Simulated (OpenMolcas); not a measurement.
Run report: BF₃, single-point calculation (part 1 of 2)

- system: BF₃
- method: HF/6-31G, RHF (OpenMolcas 26.06)

The geometry comes from this level: PBE0-D4/def2-TZVP.

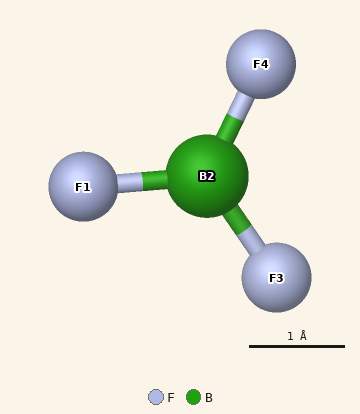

**Figure 1.** The input geometry (ball-and-stick view, seen on its broad side; atoms are numbered from 1 in the order of the input).

Key numbers

- outcome: converged
- total energy: −323.084012 hartree
- basis functions: 36
- HOMO: −18.27 eV
- LUMO: 4.47 eV
- dipole moment: 0.00 debye
- hardware: 1 thread of Arm Neoverse V1, 24 GiB of memory available, shared host
- wall time: 1.5 s
- peak memory: 0.38 GiB

The input
```
&gateway
coord
4
angstrom
F        0.543870       0.210740       1.174280
B        0.000020       0.000000       0.000010
F       -0.265170      -1.223510      -0.389620
F       -0.278730       1.012770      -0.784660
basis=6-31G
group=NoSym
&seward
&scf
prorbitals=1
```

Launch command:
```bash
export MOLCAS_MEM=1860
pymolcas step1.inp > step1.log
```

The program's output
```
--- Start Module: gateway ---

                                              &GATEWAY

                       available to each process: 1.9 GB of memory, 1 thread

++    Symmetry information:
      ---------------------

                    Character Table for C1

                             E
                    a        1  x, y, xy, Rz, z, xz, Ry, yz, Rx, I
--

++    Basis set information:
      ----------------------

      Basis set label: F.6-31G.........

      Electronic valence basis set:
      ------------------
      Associated Effective Charge   9.000000 au
      Associated Actual Charge      9.000000 au
      Nuclear Model: Point charge

      Shell  nPrim  nBasis  Cartesian Spherical Contaminant
         s      10       3        X
         p       4       2        X

      Basis set label: B.6-31G.........

      Electronic valence basis set:
      ------------------
      Associated Effective Charge   5.000000 au
      Associated Actual Charge      5.000000 au
      Nuclear Model: Point charge

      Shell  nPrim  nBasis  Cartesian Spherical Contaminant
         s      10       3        X
         p       4       2        X

      Basis set label: F.6-31G.........

      Electronic valence basis set:
      ------------------
      Associated Effective Charge   9.000000 au
      Associated Actual Charge      9.000000 au
      Nuclear Model: Point charge

      Shell  nPrim  nBasis  Cartesian Spherical Contaminant
         s      10       3        X
         p       4       2        X
--

++    Molecular structure info:
      -------------------------

                    ************************************************
                    **** Cartesian Coordinates / bohr, angstrom ****
                    ************************************************

     Center  Label                x              y              z                     x              y              z
        1      F1               1.027765       0.398241       2.219068              0.543870       0.210740       1.174280
        2      B2               0.000038       0.000000       0.000019              0.000020       0.000000       0.000010
        3      F3              -0.501099      -2.312099      -0.736275             -0.265170      -1.223510      -0.389620
        4      F4              -0.526723       1.913858      -1.482793             -0.278730       1.012770      -0.784660

                    ***************************************
                    *    InterNuclear Distances / bohr    *
                    ***************************************

               1 F1            2 B2            3 F3            4 F4
    1 F1       0.000000
    2 B2       2.477700        0.000000
    3 F3       4.291552        2.477714        0.000000
    4 F4       4.291538        2.477712        4.291463        0.000000

                    *******************************************
                    *    InterNuclear Distances / angstrom    *
                    *******************************************

               1 F1            2 B2            3 F3            4 F4
    1 F1       0.000000
    2 B2       1.311142        0.000000
    3 F3       2.270991        1.311150        0.000000
    4 F4       2.270984        1.311149        2.270944        0.000000

                    **************************************
                    *    Valence Bond Angles / degree    *
                    **************************************
                          Atom centers                 Phi
                      1 F1       2 B2       3 F3       120.00
                      1 F1       2 B2       4 F4       120.00
                      3 F3       2 B2       4 F4       120.00
--

            Nuclear Potential Energy            111.10914624 au

--- Stop Module: gateway /rc=_RC_ALL_IS_WELL_ ---

--- Start Module: seward ---

                                              &SEWARD

                       available to each process: 1.9 GB of memory, 1 thread

               SEWARD will generate:
                  Multipole Moment integrals up to order  2
                  Kinetic Energy integrals
                  Nuclear Attraction integrals (point charge)
                  One-Electron Hamiltonian integrals
                  Velocity integrals
                  Orbital angular momentum around ( -0.0000   0.0000   0.0000 )
                  Velocity quadrupole around ( -0.0000   0.0000   0.0000 )
                  Two-Electron Repulsion integrals

                   Integrals are discarded if absolute value <: 1.00E-14
                   Integral cutoff threshold is set to       <: 1.00E-16

            Nuclear Potential Energy            111.10914624 au

      Basis set specifications :
      Symmetry species         a
      Basis functions           36

--- Stop Module: seward /rc=_RC_ALL_IS_WELL_ ---

--- Start Module: scf ---

                                                &SCF

                       available to each process: 1.9 GB of memory, 1 thread

++    Input section:
      --------------

      Header of the integral files:

      Cartesian coordinates in angstrom:
      -----------------------------------------------------
      No.  Label        X            Y            Z
      -----------------------------------------------------
       1   F1         0.54387000   0.21074000   1.17428000
       2   B2         0.00002000   0.00000000   0.00001000
       3   F3        -0.26517000  -1.22351000  -0.38962000
       4   F4        -0.27873000   1.01277000  -0.78466000
      -----------------------------------------------------
      Nuclear repulsion energy =  111.10914624
--

++    Orbital specifications:
      -----------------------

      Symmetry species               1
                                     a
      Frozen orbitals                0
      Occupied orbitals             16
      Secondary orbitals            20
      Deleted orbitals               0
      Total number of orbitals      36
      Number of basis functions     36
--

      Molecular charge                           0.000

++    Optimization specifications:
      ----------------------------

      SCF Algorithm: Conventional
      Minimized density differences are used
      Number of density matrices in core                 5
      Maximum number of NDDO SCF iterations            400
      Maximum number of HF SCF iterations              400
      Threshold for SCF energy change             1.00E-09
      Threshold for density matrix                1.00E-04
      Threshold for Fock matrix                   1.50E-04
      Threshold for linear dependence             1.00E-09
      Threshold at which DIIS is turned on        1.50E-01
      Maximum depth in the DIIS procedure                5
      Maximum depth in the BFGS Hessian update          30
      Threshold at which QNR/C2DIIS is turned on  7.50E-02
      Threshold for Norm(delta) (QNR/C2DIIS)      1.00E-03
      All orbitals punched on: SCFORB
--

      Input vectors read from INPORB
      Orbital file label: *Guess orbitals

++ Convergence information
                                   SCF        iterations: Energy and convergence statistics

Iter     Tot. SCF        One-elec.       Two-elec.     Energy      Max Dij or  Max Fij      DNorm      TNorm      AccCon     Time
         Energy          Energy          Energy        Change      Delta Norm                                                in Sec.
   1  -322.825437726  -670.853074664   236.918490694   0.00E+00    2.66E-01*   1.34E-01*    6.83E+00   9.49E+01   None         0.
   2  -323.065983711  -669.782482674   235.607352718  -2.41E-01*   9.61E-02*   4.80E-02*    1.79E+00   9.48E+01   EDIIS        0.
   3  -323.079286582  -671.762742860   237.574310034  -1.33E-02*   1.57E-02*   1.59E-02*    3.11E-01   9.52E+01   c2DIIS       0.
   4  -323.083871462  -670.983819456   236.790801750  -4.58E-03*   6.22E-03*   3.82E-03*    6.35E-02   9.50E+01   QNRc2DIIS    0.
   5  -323.083993869  -671.037685842   236.844545729  -1.22E-04*   3.42E-03*   1.12E-03*    8.87E-03   9.50E+01   QNRc2DIIS    0.
   6  -323.084010714  -671.011184976   236.818028017  -1.68E-05*   5.74E-04    4.90E-04*    1.53E-03   9.50E+01   QNRc2DIIS    0.
   7  -323.084012316  -671.022778962   236.829620402  -1.60E-06*   2.02E-04    9.06E-05     1.40E-04   9.50E+01   QNRc2DIIS    0.
   8  -323.084012391  -671.023019217   236.829860582  -7.45E-08*   1.08E-05    5.29E-06     1.13E-04   9.50E+01   QNRc2DIIS    0.
   9  -323.084012391  -671.023016378   236.829857743  -3.02E-10    1.17E-06    6.01E-07     1.44E-05   9.50E+01   QNRc2DIIS    0.

       Convergence after   9 Iterations
--

 *****************************************************************************************************************************
 *                                             SCF/KS-DFT Program, Final results                                             *
 *                                                       Final Results                                                       *
 *****************************************************************************************************************************

::    Total SCF energy                               -323.0840123911
      One-electron energy                            -671.0230163780
      Two-electron energy                             236.8298577426
      Nuclear repulsion energy                        111.1091462443
      Kinetic energy (interpolated)                   323.1943983542
      Virial theorem                                    0.9996584534
      Total spin, S(S+1)                                0.0000000000
      Total spin, S                                     0.0000000000
      Max non-diagonal density matrix element           0.0000007500
      Max non-diagonal Fock matrix element              0.0000001746

      All orbitals with orbital energies smaller than  E(LUMO)+0.5 are printed

++    Molecular orbitals:
      -------------------

      Title: SCF orbitals

      Molecular orbitals for symmetry species 1: a

          Orbital            1         2         3         4         5         6         7         8         9        10
          Energy          -26.3550  -26.3550  -26.3550   -7.8496   -1.7116   -1.6626   -1.6626   -0.8622   -0.8195   -0.8195
          Occ. No.          2.0000    2.0000    2.0000    2.0000    2.0000    2.0000    2.0000    2.0000    2.0000    2.0000
```
